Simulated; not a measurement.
# CH$_{6}$N$_{2}$Si: what the fields show

The calculation's input:

```
crystal:
  periodic: [false, false, false]
  atoms:
    - { symbol: C, position_ang: [0.6518, 0.2805, -2.4232] }
    - { symbol: "N", position_ang: [1.4441, 0.2833, -3.2424] }
    - { symbol: H, position_ang: [-0.075, 0.2857, -1.6509] }
    - { symbol: Si, position_ang: [-0.0867, -0.7603, 1.2029] }
    - { symbol: "N", position_ang: [-0.6204, 0.7745, 0.6007] }
    - { symbol: H, position_ang: [-1.2233, -1.6476, 0.9653] }
    - { symbol: H, position_ang: [1.074, -1.088, 0.376] }
    - { symbol: H, position_ang: [0.2887, -0.7843, 2.6211] }
    - { symbol: H, position_ang: [0.0484, 1.5306, 0.605] }
    - { symbol: H, position_ang: [-1.5017, 1.1254, 0.9456] }
basis:
  gaussian: { orbitals: "6-31G" }
hamiltonian:
  xc: { name: BHLYP }
relax:
  f_tol: 0.02
  max_steps: 40
scf:
  lower_state_search: "off"
output:
  orbitals: {}
```

Launched as:

```sh
dft run input.yaml --threads 1 --pin off --max-ram 2048MiB --backend cpu --events-out ev --progress --plain --runs-dir out
```

The fields are those of the relaxed geometry.

At this geometry the atoms fall into two loosely joined parts.

Level of theory: RKS BHLYP/6-31G.

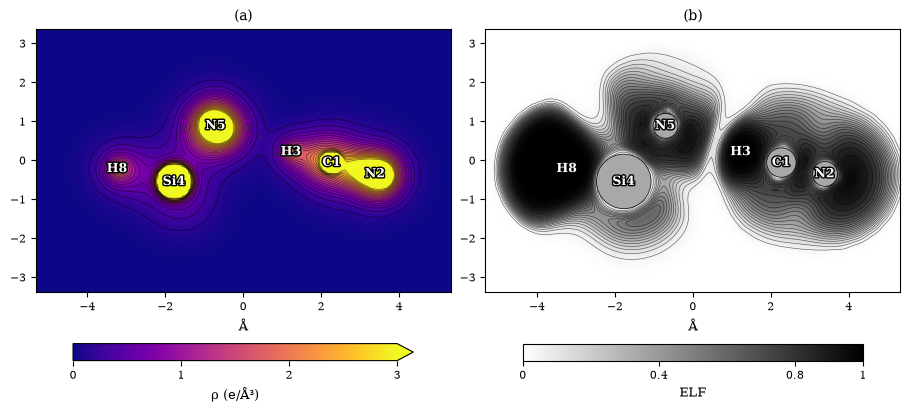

Figure 1. (a) total electron density; (b) electron localisation function on the plane of atoms N5, Si4 and H8. Grey discs cover the atomic cores in the ELF map.

> Interpret the plot.

The plane passes through C, N, H and Si nuclei. C–N (1.16 Å): the density is about 3.4 e/Å³ at the midpoint; the ELF peaks at about 0.90 between the atoms (a short, multiple covalent bond). Si–N (1.78 Å): ρ is about 0.84 e/Å³ halfway; the ELF peaks at about 0.90 between the atoms; a shared but strongly polarised pair. C–H (1.08 Å): ρ is about 2 e/Å³ halfway; the ELF climbs to about 1 towards the hydrogen, as it does in any bond to H (an ordinary covalent bond to hydrogen). Si–H (1.50 Å): the density is about 0.66 e/Å³ at the midpoint; the ELF climbs to about 1 towards the hydrogen. The ELF also peaks beside N2, away from the bonds: lone-pair regions.

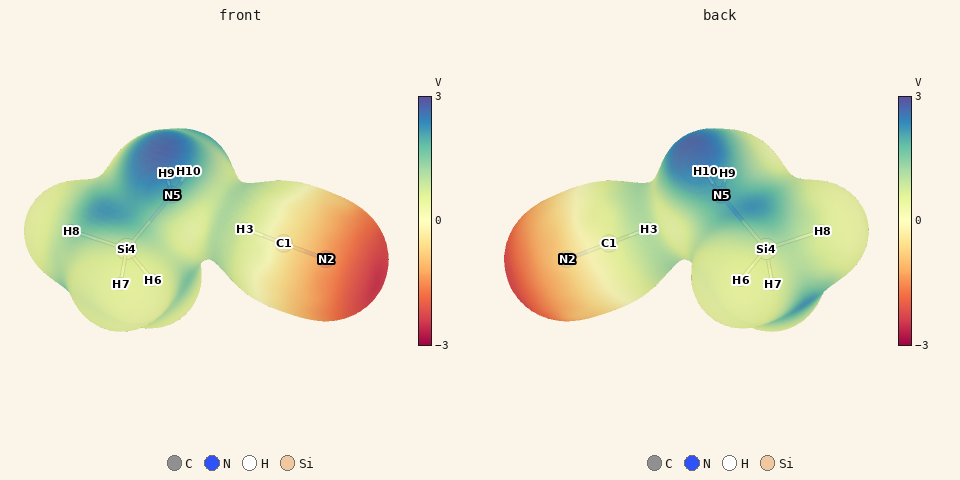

Figure 2. The molecular electrostatic potential painted on the density surface at 0.004 e/bohr³, seen from the front and from behind; the colour scale runs from red (negative) to blue (positive).

> Where is the surface potential most negative and most positive?

The most negative region (about −2.4 V, or −55 kcal/mol for a unit charge) lies over N2, the most positive (about +2.8 V, or +65 kcal/mol for a unit charge) over H9 and H10. N2 is a likely acceptor of a hydrogen bond.

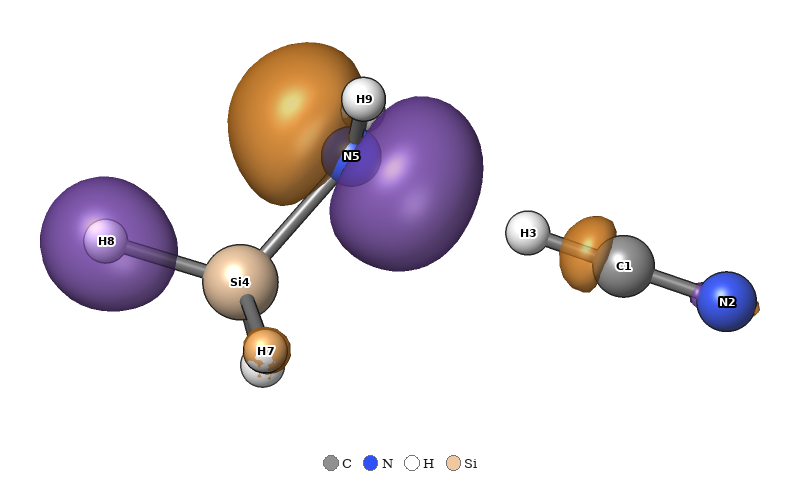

Figure 3. The HOMO at ±0.15 Å⁻³ᐟ² (orange and purple are the two phases), seen across its widest extent.

> Describe this orbital and give its energy.

It lies mainly on N5 (about 60 %) and H8 (about 10 %). Its energy is −9.15 eV.

Timing: the BHLYP/6-31G relaxation behind this (10 atoms in its input) needed 34 s of wall time on one thread of Arm Neoverse V1, with a peak memory of 0.12 GiB. The host was shared with other jobs. The program was a development build.
